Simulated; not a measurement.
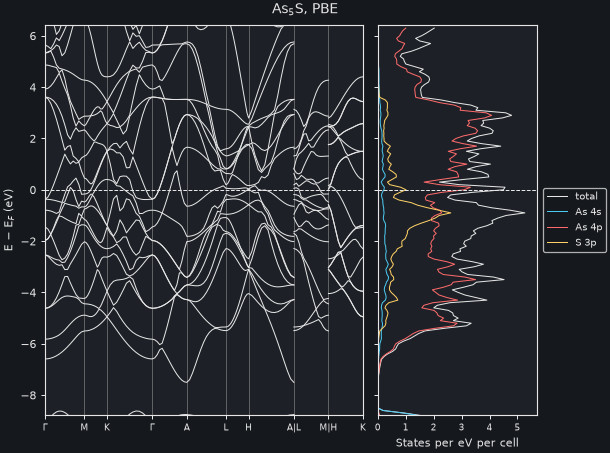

What does this figure show?

Band structure and density of states of As$_{5}$S, space group P6/mmm, 6 atoms in the cell. DFT PBE, scalar-relativistic, plane waves, PAW, no spin polarisation, 12×12×8 k mesh, 420 eV cutoff, Gaussian smearing of 0.1 eV. Energies are counted from the Fermi level. The partial curves are projected on Löwdin-orthogonalised atomic shells.

A metal: 4 bands cross the Fermi level along this path. At M the nearest levels lie 0.16 eV below and 0.46 eV above the Fermi level. The density of states at the Fermi level is about 3.6 per eV and cell (mean within 0.25 eV), or 0.6 per atom. By projected weight, the states within 0.3 eV of the Fermi level are As 4p (75 %) and S 3p (20 %).

The structure is an invented one, so it need not be a known or stable phase.

Timing: the PBE single point behind this (6 atoms in its input) needed 3.2 min of wall time on one thread of AMD EPYC (Zen 3), with a peak memory of 0.93 GiB. The host was shared, so the time is rough. The program was a development build.
